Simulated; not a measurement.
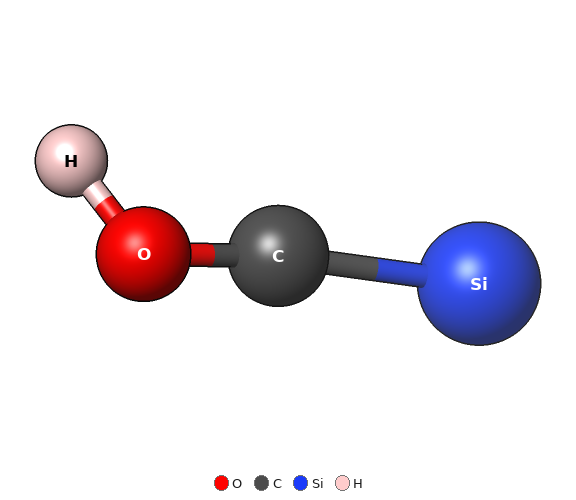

State: charge +1, singlet. The computed structure is the end point of a PBE0-D4/def2-TZVP optimisation. No frequency run is at hand to confirm it as a minimum. Properties computed with RKS PBE0-D4/def2-TZVPP.

What does the calculation give?

The species is CHOSi(+).
- HOMO energy (Kohn–Sham orbital): −12.79 eV
- LUMO energy (Kohn–Sham orbital): −10.54 eV
- HOMO–LUMO gap: 2.25 eV

Time and hardware: the PBE0-D4/def2-TZVPP run behind this (4 atoms in its input) took 2.1 s (wall time) on 2 threads of Arm Neoverse V2. The host was shared, so the time is rough. The program was a development build.
